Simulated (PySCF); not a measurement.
**F²⁺: atomic calculation**

F²⁺, configuration 1s2 2s2 2p3, multiplicity 4. Computed at this level: unrestricted HSE06, aug-cc-pVQZ, non-relativistic, point nucleus (PySCF).

Input:
```python
from pyscf import gto, scf, dft, mp, cc
import basis_set_exchange as bse
mol = gto.M(atom="F 0 0 0", charge=2, spin=3, symmetry="D2h",
            basis=gto.basis.parse(bse.get_basis("aug-cc-pVQZ", elements=["F"], fmt="nwchem")))
mf = dft.UKS(mol, xc="HSE06")
mf.irrep_nelec = {'Ag': (2, 2), 'B1u': (1, 0), 'B2u': (1, 0), 'B3u': (1, 0)}
mf.kernel()
```

The script is an equivalent of what the driver set up; the driver started from orbitals of its own, so the log can be shorter than this script's would be, and it computed the properties (radii, ⟨L²⟩, response) afterwards. It held the occupations shell by shell, which the script's counts by irreducible representation don't always enforce.

Hardware: 1 CPU thread, shared host.

The program's output (extracts):
```
damping factor = 0
level_shift factor = 0
DIIS = <class 'pyscf.scf.diis.CDIIS'>
diis_start_cycle = 1
diis_space = 10
diis_damp = 0
SCF conv_tol = 1e-09
SCF conv_tol_grad = None
number electrons alpha = 5  beta = 2
XC functionals = HSE06
    J. Heyd, G. E. Scuseria, and M. Ernzerhof.,  J. Chem. Phys. 118, 8207 (2003)
    J. Heyd, G. E. Scuseria, and M. Ernzerhof.,  J. Chem. Phys. 124, 219906 (2006)
    A. V. Krukau, O. A. Vydrov, A. F. Izmaylov, and G. E. Scuseria.,  J. Chem. Phys. 125, 224106 (2006)
cycle= 1 E= -97.7503797271344  delta_E= -0.00205  |g|= 0.00553  |ddm|= 0.176
cycle= 2 E= -97.7503888031244  delta_E= -9.08e-06  |g|= 0.000663  |ddm|= 0.00815
cycle= 3 E= -97.7503889328816  delta_E= -1.3e-07  |g|= 0.000116  |ddm|= 0.00116
cycle= 4 E= -97.7503889353793  delta_E= -2.5e-09  |g|= 1.34e-05  |ddm|= 0.000176
cycle= 5 E= -97.7503889354135  delta_E= -3.42e-11  |g|= 1.78e-07  |ddm|= 1.58e-05
converged SCF energy = -97.7503889354135  <S^2> = 3.7516251  2S+1 = 4.0008125
```

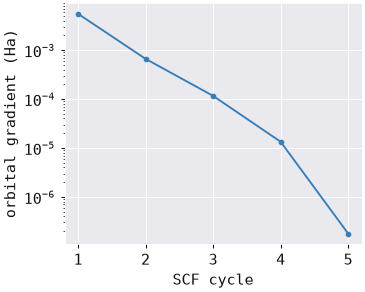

**Figure 1.** Convergence: orbital gradient against the SCF cycle. The residual falls at every step. It goes from 0.0055 to 1.8×10⁻⁷ in 5 steps.

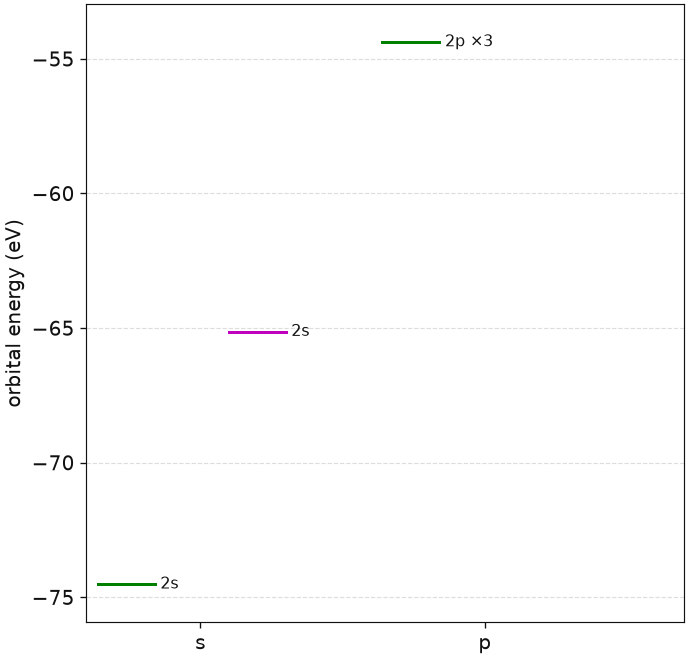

**Figure 2.** Orbital energies of the mean field, from the top down to −74.5 eV, by angular momentum, α spin at the left of each column and β at the right; ×n counts the orbitals under one label. The highest filled orbital is 2p α at −54.4 eV, the lowest empty one p β at −41.8 eV.

Summary:

```
      quantity                    value
       outcome                converged
  total energy       −97.750389 hartree
kinetic energy        97.575645 hartree
          ⟨S²⟩                    3.752
SCF iterations                        5
      CPU time  1.1 s (integrals apart)
```
